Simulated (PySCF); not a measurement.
## Run report: C₄H₈Si (charge +1), geometry relaxation

System: C₄H₈Si, charge +1, multiplicity 2.
Method: PBE0-D3(BJ)/def2-SVP geometry optimisation, gas phase (PySCF 2.14.0).

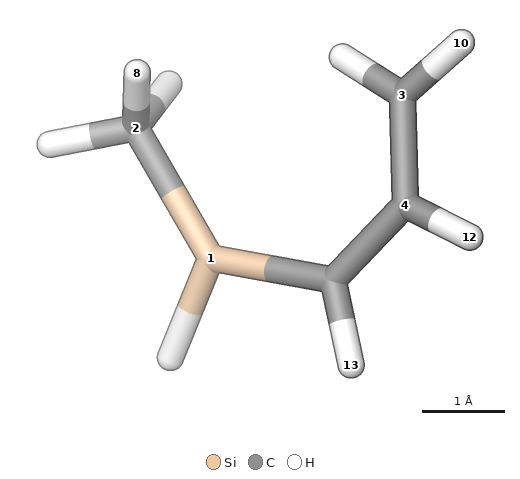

**Figure 1.** The input geometry (stick view, seen at a tilt; atoms are numbered from 1 in the order of the input). Bond lengths as drawn: C–C 1.36 to 1.40 Å, C–H 1.08 to 1.09 Å, C–Si 1.84 to 1.88 Å and H–Si 1.45 Å.

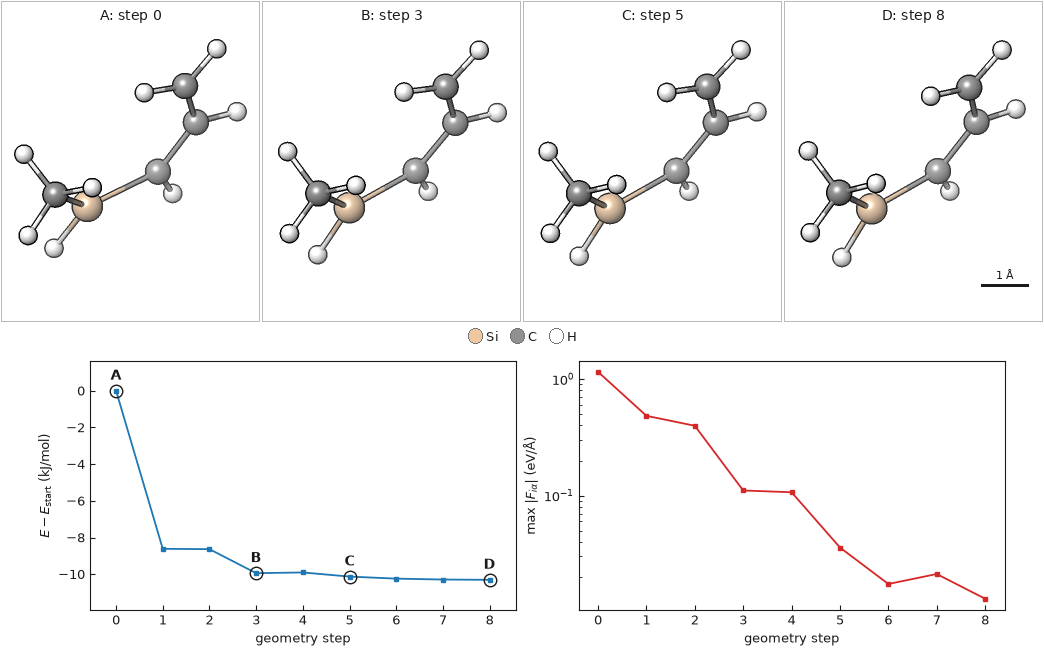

**Figure 2.** Frames of the relaxation (ball-and-stick view, seen at a tilt) above the curves, on which the letters mark them (steps are counted from 0).

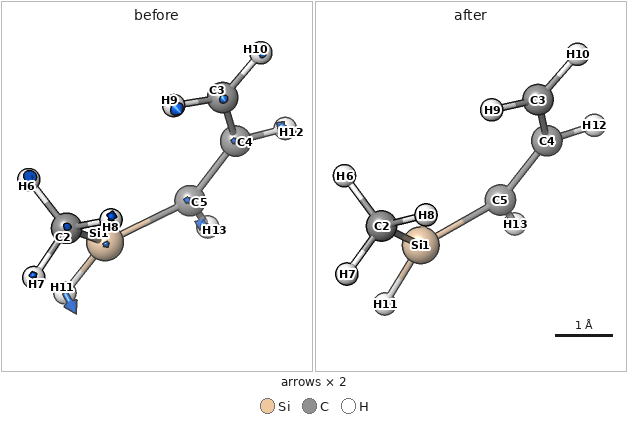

**Figure 3.** Before (left) and after (right) the relaxation, at one scale (ball-and-stick view, seen at a tilt). The blue arrows give the displacements, magnified 2 times. The largest move after the best rigid fit is that of H11, 0.23 Å. Largest moves by element: H 0.23 Å, C 0.08 Å, Si 0.06 Å. Among the contacts that change: Si1–C5 1.841 → 1.794 Å, Si1–C2 1.878 → 1.835 Å, Si1–H11 1.453 → 1.479 Å, C3–C4 1.363 → 1.382 Å. Among the angles that change: H7–C2–H8 107.2° → 109.2°. The energy falls by 10.3 kJ/mol in 8 geometry steps. The largest force component goes from 1.2 to 0.013 eV/Å. (Atoms are counted from 1 in the order of the input.)

The input and output of the run follow.

Input file:
```
{"job": {"xc": "PBE0", "basis": "def2-SVP", "d3": "d3bj", "grid": 1, "kind": "geom"}, "charge": 1, "multiplicity": 2}
Si    -0.388646    -0.900713     0.703708
C     -1.935773     0.112449     1.032002
C      1.074538     2.101082     0.107680
C      1.831923     0.979420     0.267231
C      1.341601    -0.315352     0.475888
H     -2.406571     0.440540     0.103642
H     -2.677372    -0.484067     1.568888
H     -1.737923     1.000209     1.634945
H     -0.002167     2.068228     0.114948
H      1.534820     3.061276    -0.047907
H     -0.511183    -2.346304     0.619542
H      2.908612     1.087110     0.215891
H      2.097713    -1.096774     0.522539
```

The first line tells a small driver script what to run in PySCF; the rest is the geometry in Å.

Launched with:
```bash
OMP_NUM_THREADS=1 python <driver script> task.json out
```

What the program printed:
```
step   0  E = -445.88137282  max force = 0.022476
step   1  E = -445.88465425  max force = 0.009418
step   2  E = -445.88466159  max force = 0.007736
step   3  E = -445.88516008  max force = 0.002150
step   4  E = -445.88514537  max force = 0.002077
step   5  E = -445.88523095  max force = 0.000695
step   6  E = -445.88527347  max force = 0.000338
step   7  E = -445.88529231  max force = 0.000412
step   8  E = -445.88529832  max force = 0.000252
optimisation converged
```

Trajectory as extended XYZ (Å, eV, eV/Å), 9 frames, from step=0 to step=8:
```
13
Properties=species:S:1:pos:R:3:forces:R:3 step=0 energy=-12133.05016
Si   -0.3886   -0.9007    0.7037    0.3397   1.0519   0.0414
C    -1.9358    0.1124    1.0320    0.7829  -0.3923   0.0308
C     1.0745    2.1011    0.1077   -0.1070   0.1672  -0.0395
C     1.8319    0.9794    0.2672    0.0195  -0.4519   0.1598
C     1.3416   -0.3154    0.4759   -1.1557  -0.1039   0.1283
H    -2.4066    0.4405    0.1036   -0.0967   0.0847  -0.4716
H    -2.6774   -0.4841    1.5689   -0.1145  -0.3519   0.1026
H    -1.7379    1.0002    1.6349    0.2209   0.2928   0.1399
H    -0.0022    2.0682    0.1149   -0.6292   0.0250   0.0137
H     1.5348    3.0613   -0.0479    0.2519   0.5683  -0.0915
H    -0.5112   -2.3463    0.6195   -0.0721  -0.5330   0.0317
H     2.9086    1.0871    0.2159    0.4616   0.0393  -0.0188
H     2.0977   -1.0968    0.5225    0.0986  -0.3961  -0.0269
13
Properties=species:S:1:pos:R:3:forces:R:3 step=1 energy=-12133.13945
Si   -0.3715   -0.9563    0.8024    0.0772   0.4843  -0.1696
C    -1.7874    0.1529    1.2020   -0.1132  -0.2543   0.0237
C     0.9712    2.1043    0.0248   -0.0926   0.1278  -0.0138
C     1.7317    0.9591    0.1258    0.0830  -0.0927   0.0125
C     1.2558   -0.3478    0.3262   -0.0144  -0.3050   0.0899
H    -2.2814    0.4837    0.2683    0.0463  -0.0235   0.0215
H    -2.5382   -0.4029    1.7868   -0.0108   0.0514  -0.0058
H    -1.4826    1.0484    1.7654    0.0647  -0.0353  -0.0115
H    -0.1222    2.0920    0.0598    0.0334  -0.0007   0.0253
H     1.4479    3.0769   -0.1284   -0.0084  -0.0364  -0.0015
H    -0.5252   -2.4267    0.8257    0.0017   0.0099   0.0499
H     2.8175    1.0689    0.0128   -0.0360  -0.0037  -0.0191
H     2.0085   -1.1478    0.2493   -0.0308   0.0782  -0.0018
13
Properties=species:S:1:pos:R:3:forces:R:3 step=2 energy=-12133.13965
Si   -0.3719   -0.8637    0.7978   -0.0408  -0.3978  -0.0251
C    -1.8657    0.1174    1.2156    0.0840   0.1480  -0.0363
C     1.0361    2.1186    0.0185    0.0208   0.0410   0.0075
C     1.7774    0.9569    0.1024    0.0723  -0.0686  -0.0370
C     1.2752   -0.3371    0.3195   -0.0682   0.2821   0.0741
H    -2.3827    0.4191    0.2861    0.0141   0.0340  -0.0011
H    -2.5734   -0.4906    1.8011    0.0733  -0.0439  -0.0072
H    -1.6143    1.0267    1.7824   -0.0315   0.0515  -0.0146
H    -0.0540    2.1302    0.0989   -0.0342  -0.0095   0.0240
H     1.5274    3.0787   -0.1581   -0.0060   0.0015   0.0000
H    -0.4934   -2.3359    0.8506   -0.0162  -0.0367   0.0234
H     2.8607    1.0423   -0.0416   -0.0023   0.0159  -0.0168
H     2.0024   -1.1579    0.2480   -0.0654  -0.0175   0.0091
13
Properties=species:S:1:pos:R:3:forces:R:3 step=3 energy=-12133.15321
Si   -0.3701   -0.9009    0.7964   -0.0109  -0.1106  -0.0362
C    -1.8280    0.1370    1.1996    0.0021   0.0232  -0.0058
C     1.0023    2.1075    0.0338    0.0171   0.0331   0.0063
C     1.7597    0.9550    0.1092   -0.0221  -0.0350  -0.0249
C     1.2672   -0.3433    0.3228    0.0194   0.0738   0.0570
H    -2.3329    0.4459    0.2658    0.0029   0.0169  -0.0009
H    -2.5539   -0.4427    1.7906    0.0154  -0.0075  -0.0005
H    -1.5482    1.0449    1.7559   -0.0071   0.0112  -0.0065
H    -0.0878    2.1010    0.1203    0.0049   0.0053   0.0111
H     1.4782    3.0757   -0.1403   -0.0010   0.0025  -0.0021
H    -0.5064   -2.3724    0.8562   -0.0031  -0.0042   0.0181
H     2.8415    1.0531   -0.0376   -0.0059   0.0052  -0.0113
H     2.0021   -1.1562    0.2483   -0.0115  -0.0138  -0.0044
13
Properties=species:S:1:pos:R:3:forces:R:3 step=4 energy=-12133.15281
Si   -0.3775   -0.9229    0.8044   -0.0065   0.0657  -0.0206
C    -1.8367    0.1195    1.1931   -0.0122  -0.0181  -0.0074
C     1.0244    2.1362    0.0381   -0.0933  -0.0690   0.0360
C     1.7440    0.9584    0.1021    0.1068  -0.0100  -0.0339
C     1.2500   -0.3375    0.3288   -0.0202   0.0377   0.0342
H    -2.3413    0.4175    0.2556    0.0020   0.0064  -0.0001
H    -2.5611   -0.4536    1.7919   -0.0068   0.0058   0.0014
H    -1.5578    1.0352    1.7371    0.0055  -0.0007  -0.0034
H    -0.0625    2.1705    0.1525   -0.0167  -0.0047   0.0091
H     1.5298    3.0866   -0.1507    0.0119  -0.0102   0.0005
H    -0.4998   -2.3948    0.8848    0.0076   0.0036   0.0054
H     2.8242    1.0365   -0.0658    0.0138  -0.0049  -0.0125
H     1.9881   -1.1470    0.2490    0.0082  -0.0017  -0.0087
13
Properties=species:S:1:pos:R:3:forces:R:3 step=5 energy=-12133.15514
Si   -0.3732   -0.9184    0.8020   -0.0041   0.0331  -0.0171
C    -1.8281    0.1309    1.1886   -0.0134  -0.0156  -0.0063
C     1.0094    2.1211    0.0451   -0.0315  -0.0142   0.0190
C     1.7483    0.9551    0.1030    0.0329  -0.0017  -0.0259
C     1.2576   -0.3417    0.3276    0.0037  -0.0017   0.0358
H    -2.3304    0.4308    0.2504    0.0015   0.0054   0.0001
H    -2.5560   -0.4383    1.7870   -0.0050   0.0041   0.0005
H    -1.5454    1.0456    1.7321    0.0016  -0.0028   0.0005
H    -0.0776    2.1376    0.1627   -0.0001  -0.0049   0.0048
H     1.4993    3.0800   -0.1416    0.0053  -0.0021  -0.0006
H    -0.5024   -2.3895    0.8833    0.0042   0.0027   0.0062
H     2.8276    1.0436   -0.0664    0.0022  -0.0016  -0.0102
H     1.9947   -1.1522    0.2472    0.0026  -0.0007  -0.0068
13
Properties=species:S:1:pos:R:3:forces:R:3 step=6 energy=-12133.15630
Si   -0.3713   -0.9136    0.8056   -0.0014   0.0103   0.0025
C    -1.8312    0.1337    1.1791   -0.0033  -0.0026  -0.0084
C     1.0103    2.1177    0.0586   -0.0009  -0.0085   0.0099
C     1.7525    0.9526    0.0956   -0.0104   0.0094  -0.0174
C     1.2611   -0.3421    0.3300    0.0155  -0.0069   0.0173
H    -2.3307    0.4263    0.2372    0.0010   0.0033  -0.0007
H    -2.5594   -0.4327    1.7796   -0.0038   0.0004  -0.0011
H    -1.5525    1.0531    1.7167   -0.0043  -0.0033   0.0055
H    -0.0730    2.1300    0.2060    0.0022   0.0052  -0.0008
H     1.4932    3.0782   -0.1380    0.0012  -0.0007   0.0004
H    -0.4981   -2.3840    0.9020    0.0034   0.0015   0.0003
H     2.8281    1.0406   -0.0962   -0.0002  -0.0039  -0.0044
H     1.9948   -1.1551    0.2448    0.0010  -0.0043  -0.0033
13
Properties=species:S:1:pos:R:3:forces:R:3 step=7 energy=-12133.15681
Si   -0.3698   -0.9098    0.8127   -0.0014  -0.0050   0.0116
C    -1.8370    0.1329    1.1712    0.0055   0.0049  -0.0067
C     1.0155    2.1185    0.0698    0.0191   0.0107  -0.0011
C     1.7538    0.9505    0.0871   -0.0212   0.0004  -0.0036
C     1.2632   -0.3420    0.3342    0.0036  -0.0029  -0.0021
H    -2.3314    0.4194    0.2247    0.0032   0.0014  -0.0015
H    -2.5665   -0.4337    1.7699   -0.0026  -0.0023  -0.0030
H    -1.5667    1.0563    1.7064   -0.0052  -0.0026   0.0068
H    -0.0632    2.1393    0.2465    0.0019  -0.0086  -0.0003
H     1.4991    3.0762   -0.1381   -0.0008   0.0034   0.0001
H    -0.4920   -2.3797    0.9211    0.0006  -0.0002  -0.0004
H     2.8252    1.0344   -0.1285   -0.0014   0.0005  -0.0009
H     1.9936   -1.1576    0.2440   -0.0012   0.0004   0.0011
13
Properties=species:S:1:pos:R:3:forces:R:3 step=8 energy=-12133.15697
Si   -0.3691   -0.9073    0.8191    0.0003  -0.0084   0.0093
C    -1.8412    0.1323    1.1671    0.0049   0.0044  -0.0014
C     1.0213    2.1208    0.0754   -0.0042  -0.0095   0.0004
C     1.7545    0.9496    0.0812    0.0071   0.0055  -0.0001
C     1.2636   -0.3410    0.3378   -0.0057   0.0017  -0.0130
H    -2.3290    0.4178    0.2169    0.0045   0.0021  -0.0018
H    -2.5736   -0.4366    1.7601   -0.0014  -0.0022  -0.0048
H    -1.5783    1.0561    1.7051   -0.0033  -0.0013   0.0055
H    -0.0541    2.1412    0.2709   -0.0012   0.0116  -0.0015
H     1.5035    3.0776   -0.1401   -0.0015  -0.0027   0.0011
H    -0.4888   -2.3771    0.9322    0.0002  -0.0005   0.0020
H     2.8230    1.0294   -0.1496    0.0011  -0.0016   0.0011
H     1.9920   -1.1580    0.2450   -0.0007   0.0008   0.0030
```

Summary:

| quantity | value |
| --- | --- |
| outcome | converged |
| total energy | −445.885298 hartree |
| ⟨S²⟩ | 0.774 |
| point group | C1 |
| hardware | 1 CPU thread, shared host |
| wall time | 68 s |
| peak memory | 0.53 GiB |

Hardware used: one thread of Arm Neoverse V1. The machine was shared with other jobs.
